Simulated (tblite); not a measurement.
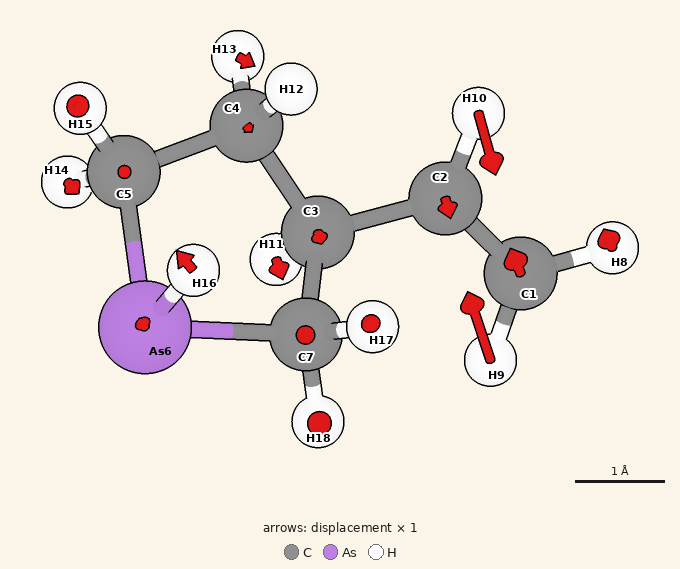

A relaxation of C6H11As. The starting structure is drawn; red arrows show the displacements, at their true length. The two geometries are superimposed by the best rigid fit.

The picture is a ball-and-stick view, seen at a tilt.

Method: GFN2-xTB geometry optimisation, gas phase in tblite 0.8.0. 

### Atoms of which element are displaced furthest, and by how much?

Hydrogen: up to 1.16 Å, against 0.45 Å for carbon.

### What happened in the run?

The atom that moves furthest after the best rigid fit is H9 (1.16 Å). By element the largest moves are H 1.16 Å, C 0.45 Å, As 0.18 Å. Among the contacts that change: As6–H16 1.563 → 1.515 Å, C1–C2 1.354 → 1.320 Å, C5–As6 1.956 → 1.986 Å, C5–H15 1.120 → 1.092 Å. Bond angles that change, for instance: C3–C2–H10 120.9° → 115.1°, C1–C2–C3 120.7° → 124.6°, H8–C1–H9 119.2° → 116.1°. Among other motions, torsion angles change about C2–C3 by about 45°. The energy falls by 5.13 kcal/mol in 98 geometry steps. Cost: 1.1 s on 1 thread of Arm Neoverse N1, with other jobs on the host.
